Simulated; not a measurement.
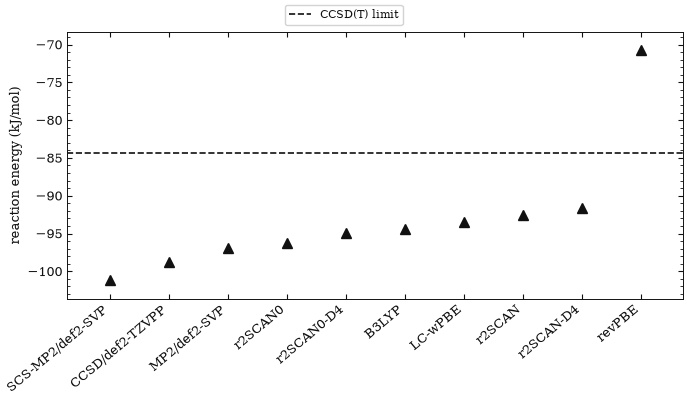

Electronic reaction energy of CH₆O₂SiSn (O[Si]1([SnH3])CO1) + H₂O (O) → CH₄O₃Si (O[Si]1(O)CO1) + SnH₄ ([SnH4]) (SMILES in brackets) at several levels (functionals in def2-TZVPP unless a basis is named), isolated molecules at PBE0-D4 triple-zeta geometries, minima by their frequencies, no zero-point or thermal terms. The line is frozen-core CCSD(T) at the basis limit (MP2 extrapolated from triple and quadruple zeta, plus CCSD(T) less MP2 in a smaller set). No dispersion term is added to r2SCAN0, B3LYP, LC-wPBE, r2SCAN and revPBE. The distance of SCS-MP2/def2-SVP, CCSD/def2-TZVPP and MP2/def2-SVP to the limit includes basis error. Core potentials past Kr. The limit lies 10.0 kJ/mol from CCSD(T)/def2-TZVPP, so the line itself is uncertain by a part of that.

> What range do the values span, the line included?

From −101.2 kJ/mol (SCS-MP2/def2-SVP) to −70.8 kJ/mol (revPBE).

> Give the values.

```
           level  kJ/mol  less CCSD(T) limit
SCS-MP2/def2-SVP  −101.2               −16.8
 CCSD/def2-TZVPP   −98.8               −14.4
    MP2/def2-SVP   −96.9               −12.5
         r2SCAN0   −96.2               −11.9
      r2SCAN0-D4   −94.9               −10.5
           B3LYP   −94.4               −10.0
         LC-wPBE   −93.4                −9.1
          r2SCAN   −92.6                −8.2
       r2SCAN-D4   −91.6                −7.2
          revPBE   −70.8                13.6
   CCSD(T) limit   −84.4                 0.0
```

Known limits of this run: outer-core shells are correlated without core-valence functions, which makes the correlated values less sure; spin-orbit coupling is left out, and with Sn it can shift these values.
